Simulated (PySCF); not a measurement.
# SiH (SMILES [SiH]) at UCCSD(T)/def2-TZVPPD

Aim: the vertical doublet–quartet gap of SiH at UCCSD(T)/def2-TZVPPD, from 2 runs. 

The results are computed with PySCF 2.14.0.

11 further runs of the same task are left out: 1 that didn't finish, 10 set aside as unsound or not needed. Runs told in other sessions of the task aren't counted.

## Step 1: The system as given

The species is SiH (2 atoms), meant as a doublet with charge 0. SMILES: `[SiH]`. Geometry: relaxed at GFN2-xTB.

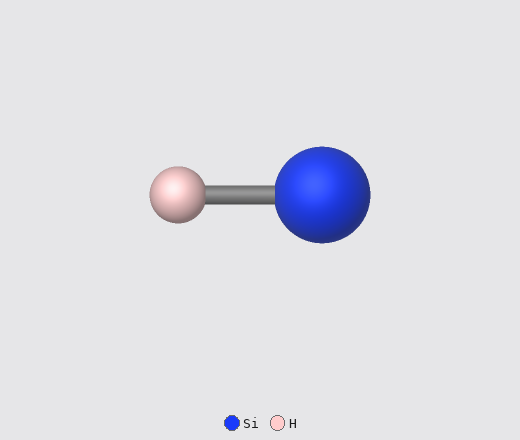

Viewed from a chosen angle; silicon blue, hydrogen pink.

## Step 2: A single-point energy at UCCSD(T)/def2-TZVPPD

Input file job.py:

```python
from pyscf import gto, scf, cc

mol = gto.Mole()
mol.atom = [
    ('Si', (0.000000, 0.000000, 0.000000)),
    ('H', (0.000000, 0.000000, 1.516560)),
]
mol.max_memory = 1860
mol.basis = 'def2-tzvppd'
mol.spin = 1
mol.verbose = 4
mol.build()

mf = scf.UHF(mol)
mf.conv_tol = 1e-10
mf.kernel()
if not mf.converged:
    mf = mf.newton().run(mf.mo_coeff, mf.mo_occ)

mycc = cc.CCSD(mf, frozen=5)
mycc.kernel()
e_t = mycc.ccsd_t()
etot = mycc.e_tot + e_t
print('E(%s) = %.9f' % ('CCSD(T)', etot))
```

Started as:

```console
$ OMP_NUM_THREADS=1 python job.py
```

The program printed:

```text
PySCF version 2.14.0

[INPUT] num. atoms = 2
[INPUT] num. electrons = 15
[INPUT] charge = 0
[INPUT] spin (= nelec alpha-beta = 2S) = 1
[INPUT] symmetry False subgroup None
[INPUT] Mole.unit = angstrom
[INPUT] Symbol           X                Y                Z      unit          X                Y                Z       unit  Magmom
[INPUT]  1 Si     0.000000000000   0.000000000000   0.000000000000 AA    0.000000000000   0.000000000000   0.000000000000 Bohr   0.0
[INPUT]  2 H      0.000000000000   0.000000000000   1.516560000000 AA    0.000000000000   0.000000000000   2.865883051470 Bohr   0.0

nuclear repulsion = 4.88505628058237
number of shells = 23
number of NR pGTOs = 88
number of NR cGTOs = 65
basis = def2-tzvppd
ecp = {}

******** <class 'pyscf.scf.uhf.UHF'> ********
method = UHF
initial guess = minao
damping factor = 0
level_shift factor = 0
DIIS = <class 'pyscf.scf.diis.CDIIS'>
diis_start_cycle = 1
diis_space = 8
diis_damp = 0
SCF conv_tol = 1e-10
SCF conv_tol_grad = None
SCF max_cycles = 50
direct_scf = True
direct_scf_tol = 1e-13
number electrons alpha = 8  beta = 7
Set gradient conv threshold to 1e-05
init E= -289.138908802975

[... the frontier-level lines of each cycle are left out ...]


cycle= 1 E= -289.415834259547  delta_E= -0.277  |g|= 0.118  |ddm|= 0.72
cycle= 2 E= -289.431735690402  delta_E= -0.0159  |g|= 0.0417  |ddm|= 0.191
cycle= 3 E= -289.433714164715  delta_E= -0.00198  |g|= 0.0174  |ddm|= 0.0792
cycle= 4 E= -289.434285016987  delta_E= -0.000571  |g|= 0.00622  |ddm|= 0.0456
cycle= 5 E= -289.434384621767  delta_E= -9.96e-05  |g|= 0.00226  |ddm|= 0.0186
cycle= 6 E= -289.434401560955  delta_E= -1.69e-05  |g|= 0.000984  |ddm|= 0.00766
cycle= 7 E= -289.434405587303  delta_E= -4.03e-06  |g|= 0.000473  |ddm|= 0.00328
cycle= 8 E= -289.434406587188  delta_E= -1e-06  |g|= 0.000106  |ddm|= 0.00225
cycle= 9 E= -289.434406617844  delta_E= -3.07e-08  |g|= 2.54e-05  |ddm|= 0.000418
cycle= 10 E= -289.434406619287  delta_E= -1.44e-09  |g|= 5.78e-06  |ddm|= 6.94e-05
cycle= 11 E= -289.434406619372  delta_E= -8.52e-11  |g|= 2.13e-06  |ddm|= 1.58e-05
Extra cycle  E= -289.434406619382  delta_E= -9.44e-12  |g|= 1.2e-06  |ddm|= 4.43e-06
converged SCF energy = -289.434406619382  <S^2> = 0.77348634  2S+1 = 2.02335

******** <class 'pyscf.cc.uccsd.UCCSD'> ********
CC2 = 0
CCSD nocc = (np.int64(3), np.int64(2)), nmo = (60, 60)
frozen orbitals 5
max_cycle = 50
direct = 0
conv_tol = 1e-07
conv_tol_normt = 1e-06
diis_space = 6
diis_start_cycle = 0
diis_start_energy_diff = 1e+09
Init t2, MP2 energy = -0.0810006000529739
Init E_corr(UCCSD) = -0.0810006000549306
cycle = 1  E_corr(UCCSD) = -0.0966817887121722  dE = -0.0156811887  norm(t1,t2) = 0.0626216
cycle = 2  E_corr(UCCSD) = -0.101522619699167  dE = -0.00484083099  norm(t1,t2) = 0.0286903
cycle = 3  E_corr(UCCSD) = -0.105214481988876  dE = -0.00369186229  norm(t1,t2) = 0.0154708
cycle = 4  E_corr(UCCSD) = -0.105109749352542  dE = 0.000104732636  norm(t1,t2) = 0.00325758
cycle = 5  E_corr(UCCSD) = -0.105121864152735  dE = -1.21148002e-05  norm(t1,t2) = 0.000867813
cycle = 6  E_corr(UCCSD) = -0.105130103433074  dE = -8.23928034e-06  norm(t1,t2) = 0.000340844
cycle = 7  E_corr(UCCSD) = -0.105125971181889  dE = 4.13225118e-06  norm(t1,t2) = 0.000103277
cycle = 8  E_corr(UCCSD) = -0.10512782360578  dE = -1.85242389e-06  norm(t1,t2) = 2.85665e-05
cycle = 9  E_corr(UCCSD) = -0.105127948009609  dE = -1.24403829e-07  norm(t1,t2) = 1.07165e-05
cycle = 10  E_corr(UCCSD) = -0.105127784996988  dE = 1.63012622e-07  norm(t1,t2) = 4.67825e-06
cycle = 11  E_corr(UCCSD) = -0.105127588760965  dE = 1.96236022e-07  norm(t1,t2) = 1.94066e-06
cycle = 12  E_corr(UCCSD) = -0.105127574340975  dE = 1.44199899e-08  norm(t1,t2) = 6.57812e-07
UCCSD converged
E(UCCSD) = -289.5395341937227  E_corr = -0.1051275743409755
UCCSD(T) correction = -0.00309446949751587
E(CCSD(T)) = -289.542628663
```

Run time: 6.6 s. Hardware: 1 thread of Arm Neoverse V2, shared host; peak memory 0.72 GiB.

## Step 3: The quartet at the same level

Input file mol.xyz:

```xyz
2
HSi
Si     0.000000     0.000000     0.000000
H      0.000000     0.000000     1.516560
```

Input file calc.py:

```python
from pyscf import gto, cc

mol = gto.M(
    atom='mol.xyz',
    verbose=3,
    basis='def2-tzvppd',
    max_memory=1860,
    charge=0,
    spin=3,
)

mf = mol.UHF()
mf.conv_tol = 1e-10
mf.kernel()
if not mf.converged:
    mf = mf.newton().run(mf.mo_coeff, mf.mo_occ)

mycc = cc.CCSD(mf, frozen=5)
mycc.kernel()
e_t = mycc.ccsd_t()
e_tot = mycc.e_tot + e_t
print('E = %.10f Eh' % e_tot)
```

Started as:

```console
$ OMP_NUM_THREADS=1 python calc.py
```

The program printed:

```text
WARN: HOMO -0.0641451115573039 >= LUMO -0.253279645346479

converged SCF energy = -289.398237171874  <S^2> = 3.7529482  2S+1 = 4.0014738
E(UCCSD) = -289.4787509497368  E_corr = -0.08051377786301557
UCCSD(T) correction = -0.00298828162945371
E = -289.4817392314 Eh
```

It took 6.6 s on 1 thread of Arm Neoverse V2, shared host; peak memory 0.73 GiB.

## Step 4: Outcome

Level: UCCSD(T)/def2-TZVPPD, 5 core orbitals frozen.

| quantity | value |
| --- | --- |
| doublet: total energy | -289.54263 Eh |
| doublet: dipole moment (Hartree–Fock density) | 0.25 D |
| doublet: HOMO energy (Hartree–Fock orbitals) (highest over α and β) | -8.08 eV |
| doublet: LUMO energy (Hartree–Fock orbitals) (lowest over α and β) | 0.00 eV |
| doublet: correlation energy (5 core orbitals frozen) | -108.2 mEh |
| doublet: (T) correction | -3.09 mEh |
| doublet: ⟨S²⟩ of the reference determinant | 0.773 |
| doublet: T1 diagnostic | 0.020 |
| quartet: total energy | -289.48174 Eh |
| quartet: dipole moment (Hartree–Fock density) | 0.15 D |
| quartet: HOMO energy (Hartree–Fock orbitals) (highest over α and β) | -8.73 eV |
| quartet: LUMO energy (Hartree–Fock orbitals) (lowest over α and β) | -0.56 eV |
| quartet: correlation energy (5 core orbitals frozen) | -83.5 mEh |
| quartet: (T) correction | -2.99 mEh |
| quartet: ⟨S²⟩ of the reference determinant | 3.753 |
| quartet: T1 diagnostic | 0.034 |
| vertical energy of the quartet above the doublet | 1.657 eV |

What this shows: At this shape the quartet lies 1.66 eV (160 kJ/mol) above the doublet. The triples (doublet) make up 2.9 % of the correlation energy. The triples (quartet) make up 3.6 % of the correlation energy.
